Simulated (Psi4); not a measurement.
**B3LYP/6-31G(d) (spherical functions) run of C2H6AlN (SMILES CC#[N+][AlH3-])**

Aim: the energy change on altering one bond length of C2H6AlN at B3LYP/6-31G* (spherical functions), from 2 runs. 

The calculation is run with Psi4 1.11.

5 further runs of the same task are left out: 4 that didn't finish, 1 set aside as unsound or not needed.

### Step 1. The system as given

The species is C2H6AlN (10 atoms), meant as a singlet with charge 0. SMILES: `CC#[N+][AlH3-]`. Geometry: relaxed at PBE0-D4/def2-TZVP.

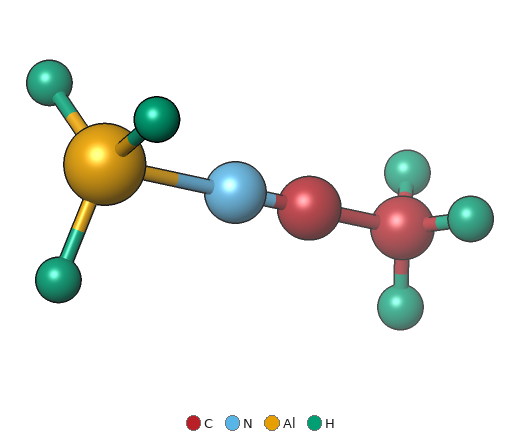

The structure, seen from a chosen angle (carbon red, nitrogen blue, aluminium amber, hydrogen teal).

### Step 2. The energy at B3LYP/6-31G(d) (spherical functions)

run.py reads:

```python
import psi4

psi4.set_memory('2200 MB')
psi4.set_num_threads(1)
psi4.core.set_output_file('output.dat', False)

m = psi4.geometry("""
C     -0.999500     1.544300    -1.216600
C     -0.344500     0.533500    -0.424400
N      0.175300    -0.267700     0.204000
Al     1.099600    -1.682300     1.317900
H     -1.498900     2.258500    -0.560000
H     -1.738400     1.077100    -1.869700
H     -0.261100     2.069000    -1.825000
H      0.538100    -2.991100     0.588600
H      0.491000    -1.317100     2.752000
H      2.621300    -1.275300     1.036200
symmetry c1
no_reorient
no_com
""")

options = {'basis': '6-31G*', 'puream': True, 'e_convergence': 1e-09, 'd_convergence': 1e-08, 'scf_type': 'pk', 'dft_radial_points': 99, 'dft_spherical_points': 590}
psi4.set_options(options)

e_tot, wfn = psi4.energy("b3lyp", return_wfn=True)
psi4.oeprop(wfn, "MAYER_INDICES", "LOWDIN_CHARGES", "QUADRUPOLE")
print(f'b3lyp energy: {e_tot:.10f} Eh')
for k, v in sorted(psi4.core.scalar_variables().items()):
    print(f'{k:45s} {v:18.10f}')
```

Launch:

```sh
python run.py
```

output.dat (excerpt; [...] marks lines left out):

```text
[...]
  Running in c1 symmetry.
[...]
  Nuclear repulsion =  131.584283528494694
[...]
  Multiplicity = 1
[...]
  Nalpha       = 19
  Nbeta        = 19
[...]
    Number of basis functions: 72
[...]
   @RKS iter   1:  -376.74617880672724   -5.96106e-01   9.50628e-03 DIIS/ADIIS
[...]
   @RKS iter  11:  -376.98879853638829   -1.59162e-12   2.21578e-09 DIIS
[...]
    Orbital Energies [Eh]
    ---------------------
    Doubly Occupied:
       1A    -55.980004     2A    -14.404550     3A    -10.303639
       4A    -10.271915     5A     -4.077934     6A     -2.634024
       7A     -2.628286     8A     -2.628284     9A     -0.985895
      10A     -0.830071    11A     -0.574003    12A     -0.512526
      13A     -0.512507    14A     -0.510879    15A     -0.403351
      16A     -0.403347    17A     -0.340331    18A     -0.253405
      19A     -0.253391
[...]
  @RKS Final Energy:  -376.98879853638829
   => Energetics <=
    Nuclear Repulsion Energy =            131.5842835284946943
    One-Electron Energy =                -777.7865274574647856
    Two-Electron Energy =                 300.4001738110034125
    DFT Exchange-Correlation Energy =     -31.1867284184215627
    Empirical Dispersion Energy =           0.0000000000000000
    VV10 Nonlocal Energy =                  0.0000000000000000
    Total Energy =                       -376.9887985363882876
[...]
 Multipole Moments:
 ------------------------------------------------------------------------------------
     Multipole            Electronic (a.u.)      Nuclear  (a.u.)        Total (a.u.)
 ------------------------------------------------------------------------------------
 L = 1.  Multiply by 2.5417464519 to convert [e a0] to [Debye]
 Dipole X            :        -15.8668695           14.3806268           -1.4862427
 Dipole Y            :         23.9320384          -21.6485135            2.2835248
 Dipole Z            :        -18.4932638           16.6991318           -1.7941320
 Magnitude           :                                                    3.2622557
 L = 2.  Multiply by 1.3450342976 to convert [e a0^2] to [Debye ang]
 Quadrupole XX       :       -152.9691629          126.3389563          -26.6302066
 Quadrupole XY       :        164.6806777         -164.7604014           -0.0797237
[...]
```

The script printed:

```text
b3lyp energy: -376.9887985364 Eh
CURRENT ENERGY                                   -376.9887985364
CURRENT REFERENCE ENERGY                         -376.9887985364
DD SOLVATION ENERGY                                 0.0000000000
DFT FUNCTIONAL TOTAL ENERGY                      -376.9887985364
DFT TOTAL ENERGY                                 -376.9887985364
DFT VV10 ENERGY                                     0.0000000000
DFT XC ENERGY                                     -31.1867284184
GRID ELECTRONS ALPHA                               19.0000000485
GRID ELECTRONS BETA                                19.0000000485
GRID ELECTRONS TOTAL                               38.0000000971
NUCLEAR REPULSION ENERGY                          131.5842835285
ONE-ELECTRON ENERGY                              -777.7865274575
PCM POLARIZATION ENERGY                             0.0000000000
PE ENERGY                                           0.0000000000
SCF ITERATION ENERGY                             -376.9887985364
SCF ITERATIONS                                     11.0000000000
SCF TOTAL ENERGY                                 -376.9887985364
TWO-ELECTRON ENERGY                               300.4001738110
XC GRID RADIAL POINTS                              99.0000000000
XC GRID SPHERICAL POINTS                          590.0000000000
XC GRID TOTAL POINTS                           556597.0000000000
```

It took 10 s on 1 thread of Intel Xeon 6975P-C (Granite Rapids), shared host; peak memory 1.2 GiB.

### Step 3. The distorted shape: energy and gradient at B3LYP/6-31G(d) (spherical functions)

c2h6aln.json reads:

```json
{
 "schema_name": "qcschema_input",
 "schema_version": 1,
 "molecule": {
  "schema_name": "qcschema_molecule",
  "schema_version": 2,
  "symbols": ["C", "C", "N", "Al", "H", "H", "H", "H", "H", "H"],
  "geometry": [-2.09812701, 2.76954481, -2.12655038, -0.8603564, 0.85940965, -0.62950935, 0.12192324, -0.65463892, 0.55799455, 1.8685971, -3.3278455, 2.66296048, -3.04185624, 4.11918721, -0.88575621, -3.49444564, 1.88666477, -3.36073051, -0.49340749, 3.90984335, -3.44875018, 0.80751588, -5.80111905, 1.28478322, 0.71850978, -2.63771752, 5.37301672, 4.74419334, -2.55872697, 2.13062463],
  "molecular_charge": 0,
  "molecular_multiplicity": 1,
  "fix_symmetry": "c1"
 },
 "driver": "gradient",
 "model": {
  "method": "b3lyp",
  "basis": "6-31G*"
 },
 "keywords": {
  "puream": true,
  "e_convergence": 1e-09,
  "d_convergence": 1e-08,
  "scf_type": "pk",
  "dft_radial_points": 99,
  "dft_spherical_points": 590,
  "scf_properties": ["DIPOLE", "WIBERG_LOWDIN_INDICES", "LOWDIN_CHARGES"]
 }
}
```

Launch:

```sh
psi4 --qcschema c2h6aln.json -n 1 --memory 2200MB
```

stdout (excerpt; [...] marks lines left out):

```text
[...]
  Running in c1 symmetry.
[...]
  Nuclear repulsion =  131.009592835058868
[...]
  Multiplicity = 1
[...]
  Nalpha       = 19
  Nbeta        = 19
[...]
    Number of basis functions: 72
[...]
   @RKS iter   1:  -376.73189747120063   -6.37261e-01   9.44234e-03 DIIS/ADIIS
[...]
   @RKS iter  11:  -376.97700532569695   -2.55795e-12   2.55023e-09 DIIS
[...]
  @RKS Final Energy:  -376.97700532569695
   => Energetics <=
    Nuclear Repulsion Energy =            131.0095928350588679
    One-Electron Energy =                -776.6888628363427642
    Two-Electron Energy =                 299.8473952292666809
    DFT Exchange-Correlation Energy =     -31.1451305536797669
    Empirical Dispersion Energy =           0.0000000000000000
    VV10 Nonlocal Energy =                  0.0000000000000000
    Total Energy =                       -376.9770053256969504
[...]
 Multipole Moments:
 ------------------------------------------------------------------------------------
     Multipole            Electronic (a.u.)      Nuclear  (a.u.)        Total (a.u.)
 ------------------------------------------------------------------------------------
 L = 1.  Multiply by 2.5417464519 to convert [e a0] to [Debye]
 Dipole X            :          0.3671047           -1.8486092           -1.4815045
 Dipole Y            :         -0.7925570            3.0735170            2.2809600
 Dipole Z            :          0.6412133           -2.4334439           -1.7922306
 Magnitude           :                                                    3.2572573
[...]
  -Total Gradient:
     Atom            X                  Y                   Z
    ------   -----------------  -----------------  -----------------
       1       -0.039686629764    -0.032123523919     0.036327464024
       2        0.007752534015    -0.015900853748     0.012934290180
       3       -0.011350241443     0.017589893150    -0.013838260038
       4       -0.001409981966     0.002316297561    -0.001811946426
       5       -0.000588298684    -0.003335973358     0.000711489965
       6       -0.000152134442    -0.001005809550     0.003281230378
       7        0.045771935386     0.031976804801    -0.037228170131
       8        0.000122055476     0.000566319590     0.000167735683
       9        0.000131355097    -0.000020016698    -0.000578987811
      10       -0.000589557259    -0.000064265134     0.000036019215
[...]
```

It took 14 s on 1 thread of Intel Xeon 6975P-C (Granite Rapids), shared host; peak memory 1.2 GiB.

### Step 4. Results

At B3LYP/6-31G* (spherical functions):

| quantity | value |
| --- | --- |
| first shape: total energy | -376.98880 Eh |
| first shape: dipole moment | 8.29 D |
| first shape: HOMO energy | -6.90 eV |
| first shape: LUMO energy | -0.80 eV |
| first shape: HOMO–LUMO gap | 6.09 eV |
| distorted shape: total energy | -376.97701 Eh |
| distorted shape: dipole moment | 8.28 D |
| distorted shape: HOMO energy | -6.90 eV |
| distorted shape: LUMO energy | -1.10 eV |
| distorted shape: HOMO–LUMO gap | 5.80 eV |
| distorted shape: largest force on an atom | 3.451 eV/Å |
| energy change with the C1–H7 bond stretched from 1.091 to 1.255 Å | 0.321 eV |

With the C1–H7 bond stretched from 1.091 to 1.255 Å the energy rises by 0.32 eV (7.4 kcal/mol). The first shape isn't relaxed at this level, so the change isn't measured from a minimum.
